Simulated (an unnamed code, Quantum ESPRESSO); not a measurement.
# Li3OF (Pm-3m): phonons by linear response, part 2 of 4

How does Li3OF (Pm-3m) vibrate, and is this structure a minimum?

Quantum ESPRESSO 7.5; DFT PBE, scalar-relativistic, plane waves, GBRV ultrasoft pseudopotentials.

So far. Step 2 (A first look): A gap of 3.5 eV opens on this mesh, so the crystal is taken as an insulator; the start stands at -10 GPa. Step 4 (Ground state): The cell stands at 0.024 GPa, close enough for phonons. The relaxed cell has a = 3.682 Å (conventional setting).

The structure was built from a prototype and need not be the compound's stable phase.

## (5) Linear response on the mesh

Linear response treats each wavevector in the unit cell, with no supercell; the 2×2×2 mesh fixes the range of the force constants to be had.

Input file ph.in:

```
phonons
&inputph
   prefix = 'x'
   outdir = './tmp'
   fildyn = 'x.dyn'
   tr2_ph = 1.0d-18
   epsil = .true.
   ldisp = .true.
   nq1 = 2
   nq2 = 2
   nq3 = 2
/
```

On the command line:

```sh
> OMP_NUM_THREADS=1 mpirun -n 4 ph.x -nk 4 -in ph.in > ph.out
```

Numbers of over 12 decimals in the logs are rounded to 6 here.

The log of the run:

```text
[banners, grids, parts of the stress and lines that vanish by symmetry left out]
[banner, memory and clock lines left out]
Program PHONON v.7.5

[...]
Exchange-correlation= PBE
                           (   1   4   3   4   0   0   0)
[...]
(   4 q-points):
[...]
kinetic-energy cut-off    =      45.0000  Ry
     charge density cut-off    =     270.0000  Ry
     convergence threshold     =      1.0E-18
[...]
Exchange-correlation= PBE
                           (   1   4   3   4   0   0   0)
[...]
q = (   0.0000000   0.0000000   0.0000000 )
     49 Sym.Ops. (with q -> -q+G )
     G cutoff =  331.1120  (  25341 G-vectors)     FFT grid: ( 40, 40, 40)
     G cutoff =  220.7413  (  13613 G-vectors)  smooth grid: ( 30, 30, 30)
     number of k points=    20
[...]
Mode symmetry, O_h (m-3m)  point group:
[...]
Dielectric constant
[...]
End of electric fields calculation
          Dielectric constant in cartesian axis
          (       2.439871567       0.000000000       0.000000000 )
          (       0.000000000       2.439871567       0.000000000 )
          (       0.000000000       0.000000000       2.439871567 )
          Effective charges (d Force / dE) in cartesian axis without acoustic sum rule applied (asr)
           atom    1  F     Mean Z*:       -1.28809
      Ex  (       -1.28809        0.00000        0.00000 )
      Ey  (        0.00000       -1.28809        0.00000 )
      Ez  (        0.00000        0.00000       -1.28809 )
           atom    2  O     Mean Z*:       -1.71505
      Ex  (       -1.71505        0.00000        0.00000 )
      Ey  (        0.00000       -1.71505        0.00000 )
      Ez  (        0.00000        0.00000       -1.71505 )
           atom    3  Li    Mean Z*:        0.99632
      Ex  (        0.97058        0.00000        0.00000 )
      Ey  (        0.00000        0.97058        0.00000 )
      Ez  (        0.00000        0.00000        1.04782 )
           atom    4  Li    Mean Z*:        0.99632
      Ex  (        0.97058        0.00000        0.00000 )
      Ey  (        0.00000        1.04782        0.00000 )
      Ez  (        0.00000        0.00000        0.97058 )
           atom    5  Li    Mean Z*:        0.99632
      Ex  (        1.04782        0.00000        0.00000 )
      Ey  (        0.00000        0.97058        0.00000 )
      Ez  (        0.00000        0.00000        0.97058 )
          Effective charges Sum: Mean:       -0.01417
[...]
Effective charges (d Force / dE) in cartesian axis with asr applied:
           atom    1  F     Mean Z*:       -1.28525
[...]
atom    2  O     Mean Z*:       -1.71222
[...]
atom    3  Li    Mean Z*:        0.99916
[...]
atom    4  Li    Mean Z*:        0.99916
[...]
atom    5  Li    Mean Z*:        0.99916
[...]
Representation #   1 modes #   1   2   3
[...]
End of self-consistent calculation
     Convergence has been achieved
     Representation #   2 modes #   4   5   6
[...]
End of self-consistent calculation
     Convergence has been achieved
     Representation #   3 modes #   7   8   9
[...]
End of self-consistent calculation
     Convergence has been achieved
     Representation #   4 modes #  10  11  12
[...]
End of self-consistent calculation
     Convergence has been achieved
[...]
Convergence has been achieved
[...]
Dielectric constant in cartesian axis
          (       2.439871567       0.000000000       0.000000000 )
          (       0.000000000       2.439871567       0.000000000 )
          (       0.000000000       0.000000000       2.439871567 )
          Effective charges (d Force / dE) in cartesian axis without acoustic sum rule applied (asr)
           atom    1  F     Mean Z*:       -1.28809
      Ex  (       -1.28809        0.00000        0.00000 )
      Ey  (        0.00000       -1.28809        0.00000 )
      Ez  (        0.00000        0.00000       -1.28809 )
           atom    2  O     Mean Z*:       -1.71505
      Ex  (       -1.71505        0.00000        0.00000 )
      Ey  (        0.00000       -1.71505        0.00000 )
      Ez  (        0.00000        0.00000       -1.71505 )
           atom    3  Li    Mean Z*:        0.99632
      Ex  (        0.97058        0.00000        0.00000 )
      Ey  (        0.00000        0.97058        0.00000 )
      Ez  (        0.00000        0.00000        1.04782 )
           atom    4  Li    Mean Z*:        0.99632
      Ex  (        0.97058        0.00000        0.00000 )
      Ey  (        0.00000        1.04782        0.00000 )
      Ez  (        0.00000        0.00000        0.97058 )
           atom    5  Li    Mean Z*:        0.99632
      Ex  (        1.04782        0.00000        0.00000 )
      Ey  (        0.00000        0.97058        0.00000 )
      Ez  (        0.00000        0.00000        0.97058 )
          Effective charges Sum: Mean:       -0.01417
[...]
Effective charges (d Force / dE) in cartesian axis with asr applied:
           atom    1  F     Mean Z*:       -1.28525
[...]
atom    2  O     Mean Z*:       -1.71222
[...]
atom    3  Li    Mean Z*:        0.99916
[...]
atom    4  Li    Mean Z*:        0.99916
[...]
atom    5  Li    Mean Z*:        0.99916
[...]
Effective charges (d P / du) in cartesian axis
[...]
q = (    0.000000000   0.000000000   0.000000000 )
[...]
freq (    1) =      -5.338070 [THz] =    -178.058850 [cm-1]
     freq (    2) =      -5.338070 [THz] =    -178.058850 [cm-1]
     freq (    3) =      -5.338070 [THz] =    -178.058850 [cm-1]
     freq (    4) =       0.575655 [THz] =      19.201770 [cm-1]
     freq (    5) =       0.575655 [THz] =      19.201770 [cm-1]
     freq (    6) =       0.575655 [THz] =      19.201770 [cm-1]
     freq (    7) =       1.040528 [THz] =      34.708277 [cm-1]
     freq (    8) =       1.040528 [THz] =      34.708277 [cm-1]
     freq (    9) =       1.040528 [THz] =      34.708277 [cm-1]
     freq (   10) =      12.131905 [THz] =     404.676779 [cm-1]
     freq (   11) =      12.131905 [THz] =     404.676779 [cm-1]
     freq (   12) =      12.131905 [THz] =     404.676779 [cm-1]
     freq (   13) =      21.879734 [THz] =     729.829359 [cm-1]
     freq (   14) =      21.879734 [THz] =     729.829359 [cm-1]
[...]
Mode symmetry, O_h (m-3m)  point group:
     freq (   1-   3) =       -178.1  [cm-1]   --> T_1u G_15  G_4- I
     freq (   4-   6) =         19.2  [cm-1]   --> T_1u G_15  G_4- I
     freq (   7-   9) =         34.7  [cm-1]   --> T_2u G_25  G_5-
     freq (  10-  12) =        404.7  [cm-1]   --> T_1u G_15  G_4- I
     freq (  13-  15) =        729.8  [cm-1]   --> T_1u G_15  G_4- I
[...]
Mode symmetry, D_4h(4/mmm) point group:
[...]
Representation #   1 mode #   1
[...]
Convergence has been achieved
     Representation #   2 mode #   2
[...]
Convergence has been achieved
     Representation #   3 mode #   3
[...]
Convergence has been achieved
     Representation #   4 modes #   4   5
[...]
Convergence has been achieved
     Representation #   5 modes #   6   7
[...]
Convergence has been achieved
     Representation #   6 modes #   8   9
[...]
Convergence has been achieved
     Representation #   7 mode #  10
[...]
Convergence has been achieved
[...]
Convergence has been achieved
     Representation #   9 modes #  12  13
[...]
Convergence has been achieved
[...]
q = (    0.000000000   0.000000000  -0.500000000 )
[...]
Mode symmetry, D_4h(4/mmm) point group:
     freq (   1-   2) =       -151.4  [cm-1]   --> E_u  X_5' M_5'
     freq (   3-   4) =        -84.2  [cm-1]   --> E_g  X_5  M_5
     freq (   5-   5) =        142.6  [cm-1]   --> B_1g X_2  M_2
     freq (   6-   6) =        181.1  [cm-1]   --> A_2u X_4' M_4'
     freq (   7-   8) =        220.8  [cm-1]   --> E_u  X_5' M_5'
     freq (   9-   9) =        294.7  [cm-1]   --> A_1g X_1  M_1
     freq (  10-  11) =        344.3  [cm-1]   --> E_g  X_5  M_5
     freq (  12-  12) =        595.2  [cm-1]   --> A_1g X_1  M_1
     freq (  13-  13) =        714.3  [cm-1]   --> A_2u X_4' M_4'
     freq (  14-  15) =        726.9  [cm-1]   --> E_g  X_5  M_5
[...]
Mode symmetry, D_4h(4/mmm) point group:
[...]
Representation #   8 mode #   9
[...]
Convergence has been achieved
     Representation #  11 modes #  14  15
[...]
Convergence has been achieved
[...]
q = (    0.000000000  -0.500000000  -0.500000000 )
[...]
Mode symmetry, D_4h(4/mmm) point group:
     freq (   1-   1) =       -247.1  [cm-1]   --> B_1g X_2  M_2
     freq (   2-   3) =       -178.6  [cm-1]   --> E_u  X_5' M_5'
     freq (   4-   4) =        -10.4  [cm-1]   --> A_2u X_4' M_4'
     freq (   5-   6) =        157.8  [cm-1]   --> E_g  X_5  M_5
     freq (   7-   8) =        249.2  [cm-1]   --> E_u  X_5' M_5'
     freq (   9-   9) =        289.6  [cm-1]   --> B_1u X_2' M_2'
     freq (  10-  10) =        489.5  [cm-1]   --> A_1g X_1  M_1
     freq (  11-  12) =        505.5  [cm-1]   --> E_u  X_5' M_5'
     freq (  13-  13) =        606.1  [cm-1]   --> A_2g X_4  M_4
     freq (  14-  14) =        724.3  [cm-1]   --> B_1u X_2' M_2'
     freq (  15-  15) =        768.9  [cm-1]   --> B_2g X_3  M_3
[...]
Mode symmetry, O_h (m-3m)  point group:
[...]
Convergence has been achieved
     Representation #   2 mode #   4
[...]
Convergence has been achieved
     Representation #   3 modes #   5   6
[...]
Convergence has been achieved
[...]
Convergence has been achieved
     Representation #   5 modes #  10  11  12
[...]
End of self-consistent calculation
     Convergence has been achieved
     Representation #   6 modes #  13  14  15
[...]
End of self-consistent calculation
     Convergence has been achieved
[...]
q = (   -0.500000000  -0.500000000  -0.500000000 )
[...]
freq (    8) =      13.040367 [THz] =     434.979824 [cm-1]
     freq (    9) =      13.040367 [THz] =     434.979824 [cm-1]
     freq (   10) =      14.254189 [THz] =     475.468570 [cm-1]
     freq (   11) =      14.254189 [THz] =     475.468570 [cm-1]
     freq (   12) =      14.254189 [THz] =     475.468570 [cm-1]
     freq (   13) =      18.152716 [THz] =     605.509440 [cm-1]
     freq (   14) =      18.152716 [THz] =     605.509440 [cm-1]
     freq (   15) =      24.192111 [THz] =     806.961949 [cm-1]
[...]
Mode symmetry, O_h (m-3m)  point group:
     freq (   1-   3) =       -249.0  [cm-1]   --> T_2u G_25  G_5-
     freq (   4-   6) =       -156.2  [cm-1]   --> T_1u G_15  G_4-
     freq (   7-   9) =        435.0  [cm-1]   --> T_1u G_15  G_4-
     freq (  10-  12) =        475.5  [cm-1]   --> T_2g G_25' G_5+
     freq (  13-  14) =        605.5  [cm-1]   --> E_u  G_12' G_3-
     freq (  15-  15) =        807.0  [cm-1]   --> A_2u G_2'  G_2-
```

This step gave:

```
miss of the charge sum rule                                        : 0.01416 e
largest acoustic frequency at the zone centre before the sum rule  : 19.2 cm⁻¹
highest optical zone-centre mode (no LO-TO term)                   : 729.8 cm⁻¹
lowest optical zone-centre mode                                    : -178.1 cm⁻¹
mean high-frequency dielectric constant                            : 2.440
largest Born charge in size (third of the trace)                   : 1.715 e
lowest mode on the q mesh (acoustic ones at the zone centre apart) : -249 cm⁻¹
```

Frequencies (cm⁻¹) at each irreducible wavevector; negative means imaginary. Frequencies by wavevector:

| q (fractions) | star | mode 1 | mode 2 | mode 3 | mode 4 | mode 13 | mode 14 | mode 15 |
| --- | --- | --- | --- | --- | --- | --- | --- | --- |
| 0 0 0 | 1 | -178.1 | -178.1 | -178.1 | 19.2 | 729.8 | 729.8 | 729.8 |
| 0 0 -0.5 | 3 | -151.4 | -151.4 | -84.19 | -84.19 | 714.3 | 726.9 | 726.9 |
| 0 -0.5 -0.5 | 3 | -247.1 | -178.6 | -178.6 | -10.44 | 606 | 724.3 | 769 |
| -0.5 -0.5 -0.5 | 1 | -249 | -249 | -249 | -156.2 | 605.5 | 605.5 | 807 |

Born charge (rows field, columns displacement), before the sum rule (e), principal values of the symmetric part by kind of site:

| atom | atoms with these values | low | middle | high | mean |
| --- | --- | --- | --- | --- | --- |
| F1 | 1 | -1.29 | -1.29 | -1.29 | -1.29 |
| O2 | 1 | -1.72 | -1.72 | -1.72 | -1.72 |
| Li3 | 3 | 0.97 | 0.97 | 1.05 | 1.00 |

In full for Li3:

```
0.97 0.00 0.00
0.00 0.97 0.00
0.00 0.00 1.05
```

High-frequency dielectric tensor:

```
2.44 0.00 0.00
0.00 2.44 0.00
0.00 0.00 2.44
```

The acoustic modes at Γ come out as far as 19.2 cm⁻¹ from zero, where they should vanish, a sizeable error of basis and grid; the Born charges miss their sum rule by 0.014 e, which is good. The lowest optical mode is imaginary, 178i cm⁻¹, an instability at this level and on this k mesh.

## (6) Force constants in real space

The dynamical matrices of the mesh are Fourier-transformed to force constants in real space, after the long-range dipole part is taken out.

Input file q2r.in:

```
&input
   fildyn = 'x.dyn'
   zasr = 'crystal'
   flfrc = 'x.fc'
/
```

On the command line:

```sh
> q2r.x < q2r.in > q2r.out
```

The log of the run:

```text
[banners, grids, parts of the stress and lines that vanish by symmetry left out]
[banner, memory and clock lines left out]
Program Q2R v.7.5

  reading grid info from file x.dyn0

  reading force constants from file x.dyn1
 macroscopic fields = T
   2.43987   0.00000   0.00000
   0.00000   2.43987   0.00000
[...]
na=            1
[...]
na=            2
[...]
na=            3
[...]
na=            4
[...]
na=            5
[...]
0.00000   0.97058   0.00000
   0.00000   0.00000   0.97058
  Norm of the difference between old and new effective charges:    0.010973
  alpha Ewald:    1.226341
  nqs=            1
 q=   0.00000000  0.00000000  0.00000000
  reading force constants from file x.dyn2
  alpha Ewald:    1.226341
  nqs=            3
 q=   0.00000000  0.00000000 -0.50000000
[...]
reading force constants from file x.dyn3
  alpha Ewald:    1.226341
  nqs=            3
[...]
q=  -0.50000000  0.00000000 -0.50000000
  reading force constants from file x.dyn4
  alpha Ewald:    1.226341
  nqs=            1
 q=  -0.50000000 -0.50000000 -0.50000000

      q-space grid ok, #points =    8

      fft-check success (sum of imaginary terms < 10^-12)
```

## (7) Interpolated phonon bands

From the force constants any wavevector is cheap; points of the mesh come back as solved, but for the sum rule and, in polar crystals, the LO-TO term at Γ; the rest is interpolation.

Input file matdyn.in:

```
&input
   asr = 'crystal'
   flfrc = 'x.fc'
   flfrq = 'x.freq'
   flvec = 'x.modes'
   q_in_band_form = .true.
   q_in_cryst_coord = .true.
/
8
  0.0000000   0.0000000   0.0000000  12  ! GAMMA
  0.0000000   0.5000000   0.0000000  12  ! X
  0.5000000   0.5000000   0.0000000  12  ! M
  0.0000000   0.0000000   0.0000000  12  ! GAMMA
  0.5000000   0.5000000   0.5000000  12  ! R
  0.0000000   0.5000000   0.0000000   1  ! X
  0.5000000   0.5000000   0.5000000  12  ! R
  0.5000000   0.5000000   0.0000000   1  ! M
```

On the command line:

```sh
> matdyn.x -in matdyn.in > matdyn.out
```

The log of the run:

```text
[banner, memory and clock lines left out]
Program MATDYN v.7.5

 mass for atomic type   1 not given; uses mass from file x.fc
 mass for atomic type   2 not given; uses mass from file x.fc
 mass for atomic type   3 not given; uses mass from file x.fc
 Norm of the difference between old and new effective charges:    7.74597e-08

 Norm of the difference between old and new force-constants:   0.00036208
```

Read from the output:

- lowest frequency on the path: -249.0 cm⁻¹

Matdyn.x, sum rule crystal. Phonon branches along the path, in cm⁻¹:

| point | branch 1 | branch 2 | branch 3 | branch 4 | branch 12 | branch 13 | branch 14 | branch 15 |
| --- | --- | --- | --- | --- | --- | --- | --- | --- |
| Γ | -178 | -178 | 0 | 0 | 487 | 730 | 730 | 816 |
| X | -151 | -151 | -84 | -84 | 595 | 714 | 727 | 727 |
| M | -247 | -179 | -179 | -10 | 506 | 606 | 724 | 769 |
| Γ | -178 | -178 | 0 | 0 | 487 | 730 | 730 | 816 |
| R | -249 | -249 | -249 | -156 | 476 | 606 | 606 | 807 |
| X | -151 | -151 | -84 | -84 | 595 | 714 | 727 | 727 |
| jump to R | -249 | -249 | -249 | -156 | 476 | 606 | 606 | 807 |
| M | -247 | -179 | -179 | -10 | 506 | 606 | 724 | 769 |

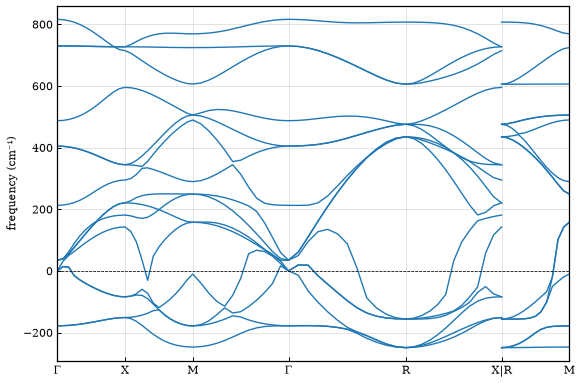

Phonon branches along the path.

The path dips to 249i cm⁻¹.

## (8) Sums over the zone

Sums over the zone need many more wavevectors than were solved, so the interpolation is sampled on a dense mesh.

Input file matdyn.in:

```
&input
   asr = 'crystal'
   flfrc = 'x.fc'
   dos = .true.
   fldos = 'x.dos'
   nk1 = 12
   nk2 = 12
   nk3 = 12
   deltaE = 1.0
/
```

On the command line:

```sh
> matdyn.x -in matdyn.in > matdyn.out
```

The log of the run:

```text
[banner, memory and clock lines left out]
Program MATDYN v.7.5

 mass for atomic type   1 not given; uses mass from file x.fc
 mass for atomic type   2 not given; uses mass from file x.fc
 mass for atomic type   3 not given; uses mass from file x.fc
 Norm of the difference between old and new effective charges:    7.74597e-08

 Norm of the difference between old and new force-constants:   0.00036208
```

Read from the output:

```
share of modes beyond 3i cm⁻¹ on the dense interpolated mesh : 0.3031
```

The phonon density of states has structure finer than the step of the table below, so its rows give means over 100 cm⁻¹, whole bins alone (the curve runs from -249 to 815 cm⁻¹). Peaks (cm⁻¹: height): total -172.0: 0.0412, 395.0: 0.0237, 724.0: 0.0438, 801.0: 0.0311; F -151.0: 0.022, 129.0: 0.00732; Li -172.0: 0.0220, 395.0: 0.0115, 724.0: 0.0345, 801.0: 0.0270; O 395.0: 0.0104, 521.0: 0.0105, 724.0: 0.00931, 801.0: 0.00387.

Tetrahedra. Phonon density of states against wavenumber; means over each step; values in 1/cm⁻¹/cell:

| wavenumber (cm⁻¹) | total | F | Li | O |
| --- | --- | --- | --- | --- |
| -100 | 0.0188 | 0.00966 | 0.00878 | 3.6e-4 |
| 0 | 0.00664 | 0.00238 | 0.00383 | 4.3e-4 |
| 100 | 0.00959 | 0.00365 | 0.00522 | 7.3e-4 |
| 200 | 0.0115 | 0.00369 | 0.00613 | 0.00165 |
| 300 | 0.0149 | 0.00122 | 0.00875 | 0.00489 |
| 400 | 0.0203 | 0.00147 | 0.00977 | 0.00902 |
| 500 | 0.0132 | 6.0e-4 | 0.00521 | 0.00735 |
| 600 | 0.00657 | 2.6e-5 | 0.00509 | 0.00146 |
| 700 | 0.0153 | 1.0e-5 | 0.0124 | 0.00282 |

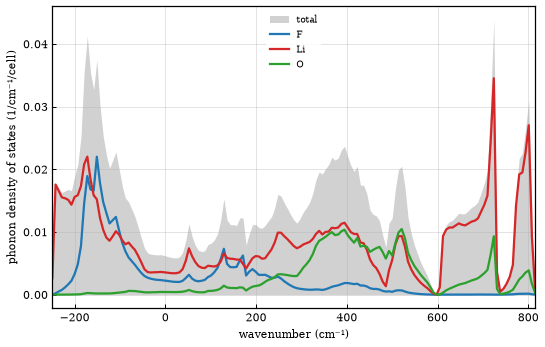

Phonon density of states against wavenumber.

(Part 2 of 4 ends here.)

[Host names and launcher messages were left out of these logs when they were recorded.]

[Logs are printed without paths, hosts, clocks, repeated set-up lines and the standing remarks that a program may print on its own settings, such as how far it seeks lower states.]

[Hosts, paths, dates, database ids (printed as entryN), source tags and the programs' standing remarks are cut or masked in the printed files.]
